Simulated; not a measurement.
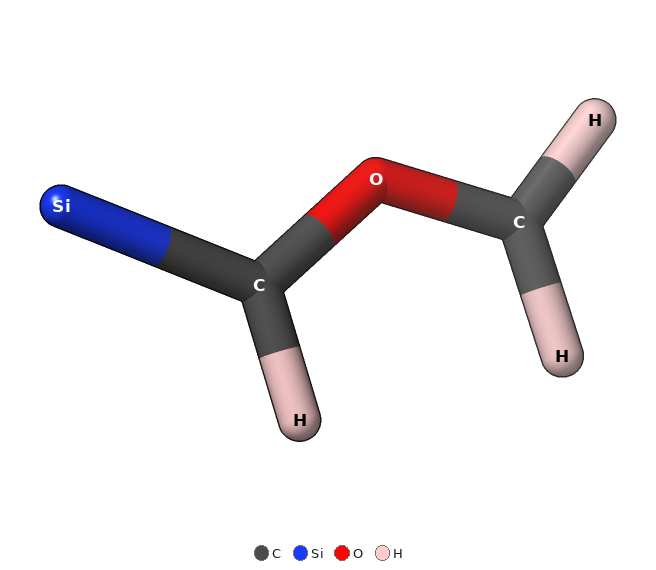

Charge +1, singlet. The geometry was computed by an optimisation with PBE0-D4/def2-TZVP. No frequency run is at hand to confirm it as a minimum. Properties computed with RKS PBE-D4/def2-TZVPP.

### Give the dispersion correction at this level.

−11.1 kJ/mol.

The PBE-D4/def2-TZVPP run behind this (7 atoms in its input) took 2.4 s of wall time on 2 threads of Arm Neoverse V1. The host was shared with other jobs. The program was a development build.
